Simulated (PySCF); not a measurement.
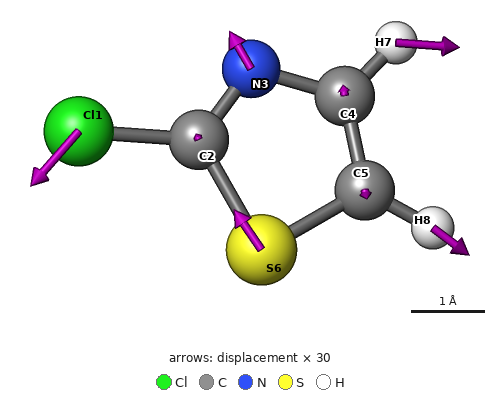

This is a relaxation of C3H2ClNS. The starting structure is drawn; purple arrows show the displacements, 30 times their true length. The two geometries are superimposed by the best rigid fit.

Style: ball-and-stick. Shown at a tilt.

The start comes from GFN2-xTB.

Theory: PySCF, PBE0-D3(BJ)/def2-SVP geometry optimisation, gas phase. 

**What happened in the run?**

Cl1 moves most after the best rigid fit: 0.035 Å. By element the largest moves are Cl 0.035 Å, H 0.030 Å, S 0.023 Å, N 0.021 Å, C 0.005 Å. Near-neighbour distances that change, for instance: Cl1–C2 1.688 → 1.709 Å, C2–S6 1.758 → 1.738 Å, C4–H7 1.074 → 1.091 Å, N3–C4 1.354 → 1.366 Å. Over 6 geometry steps the energy falls by 0.78 kcal/mol. Largest force component: 0.68 eV/Å at the start, 0.0024 eV/Å at the end. The run took about 30 core-seconds on a shared host.
